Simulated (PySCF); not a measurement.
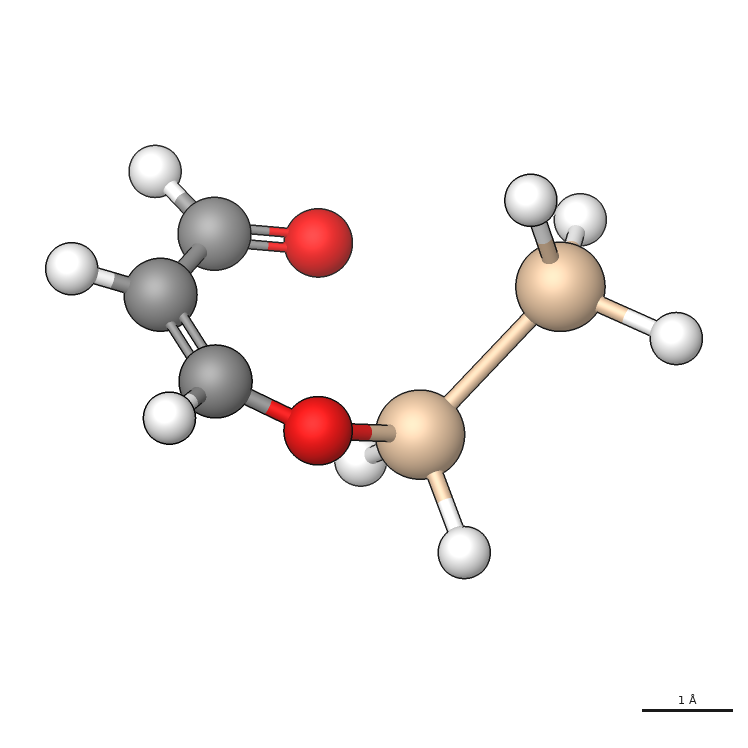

Colours: oxygen red, carbon grey, silicon light orange, hydrogen white.

The computed structure is the end point of a GFN2-xTB optimisation. No frequency run is at hand to confirm it as a minimum.

Question: What is the molecular formula?

Answer: C₃H₈O₂Si₂, 15 atoms: 3 carbon, 8 hydrogen, 2 oxygen and 2 silicon.

Question: Name functional groups in it.

Answer: Among them: aldehyde, alkene, Si–H bond, Si–O bond.

Question: Does it have rings?

Answer: It has no ring.

Question: Give a SMILES string for it.

Answer: O=C/C=C\O[SiH2][SiH3]

Question: Which point group does it belong to?

Answer: C1.

More results for the same structure follow; atom numbers are the same in all pictures, views and colours differ.

**Shape**

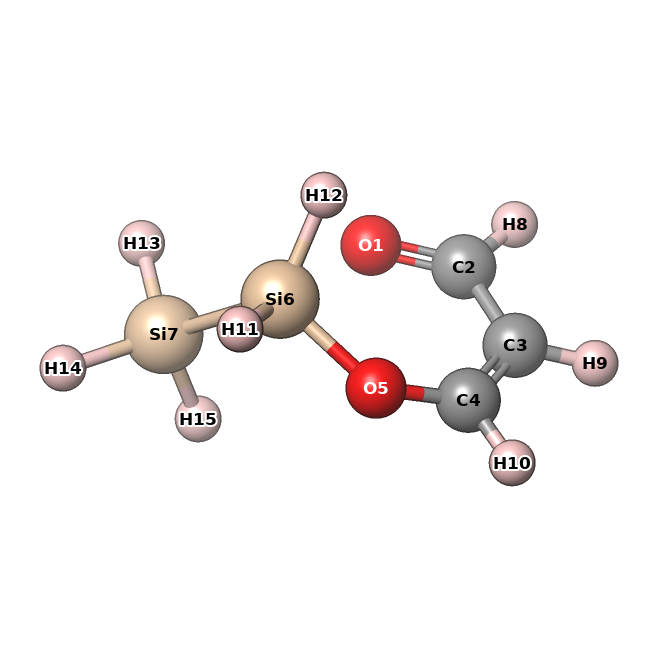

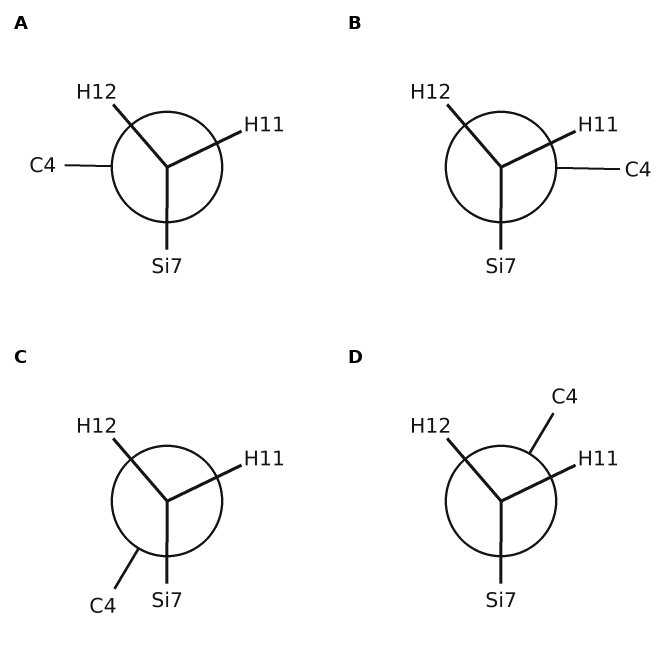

Depth is shown by fading: the farther an atom, the more it takes the colour of the background. Bonds that would overlap in a projection are set slightly apart. No frequency run is at hand to confirm it as a minimum.

Question: Which Newman projection shows the view along Si6–O5, with Si6 in front?

Answer: A. The torsion angle Si7–Si6–O5–C4 is 91°, about perpendicular.

**Spin–spin coupling**

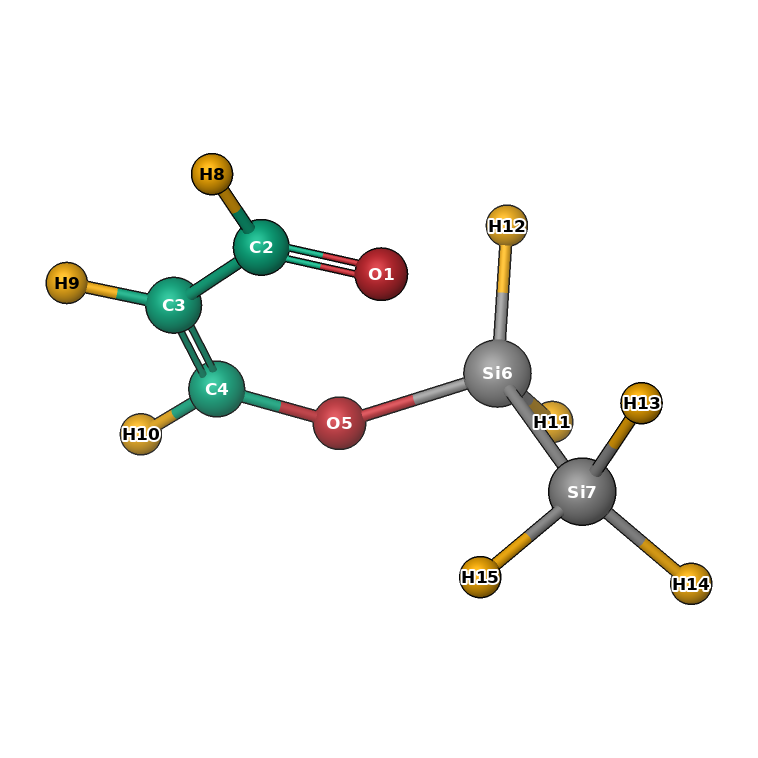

No frequency run is at hand to confirm it as a minimum. Method: B3LYP/pcJ-1 indirect spin-spin coupling, non-relativistic, gas phase (PySCF 2.14.0). Isotopes: 13C, 1H, 17O, 29Si.

Give the spin–spin coupling constants of these pairs, with the number of bonds between them: O5/Si6, Si6/Si7, Si6/H12, Si7/H13, Si7/H15, C4/Si6, O5/Si7, Si6/H14, Si7/H11, C4/Si7.

```tsv
pair	bonds apart	J (Hz)
O5, Si6	1	−32.3
Si6, Si7	1	127.1
Si6, H12	1	−252.3
Si7, H13	1	−215.3
Si7, H15	1	−216.3
C4, Si6	2	4.0
O5, Si7	2	0.9
Si6, H14	2	−23.0
Si7, H11	2	−27.9
C4, Si7	3	0.6
```

**Quadrupole coupling**

No frequency run is at hand to confirm it as a minimum. Electric field gradients from the ground-state density, B3LYP/pcJ-1 (PySCF 2.14.0), non-relativistic apart from any core potentials.

Give the largest field-gradient component, the quadrupole coupling constant and the asymmetry for 17O at O1 (Q = −25.6 mb), 17O at O5 (Q = −25.6 mb).

| atom | V_zz (a.u.) | e²qQ/h (MHz) | η |
| --- | --- | --- | --- |
| O1 | −1.685 | 10.13 | 0.19 |
| O5 | 1.474 | −8.87 | 0.44 |

**Dipole moment**

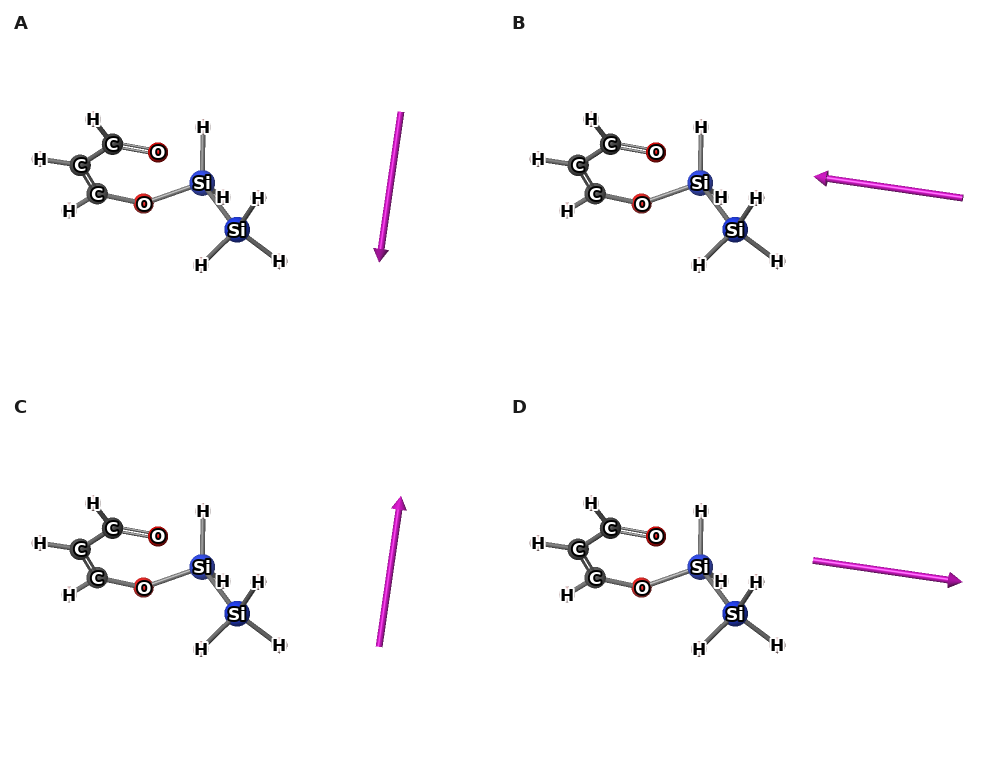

The same molecule four times, each with an arrow. No frequency run is at hand to confirm it as a minimum. Method: B3LYP/pcJ-1, gas phase (PySCF 2.14.0).

Question: Which arrow points along the dipole moment, from the negative to the positive end?

Answer: B. The dipole moment is 2.73 D.

The geometry is semi-empirical. Around Si such bond lengths and angles can be off by a tenth of an ångström or more and by several degrees, and values that hang on the shape move with them.

The B3LYP/pcJ-1 indirect spin-spin coupling run behind this (15 atoms in its input) took 2.5 min of wall time on one thread of Arm Neoverse N1, with a peak memory of 1.2 GiB. The host was shared with other jobs, which can slow a run.
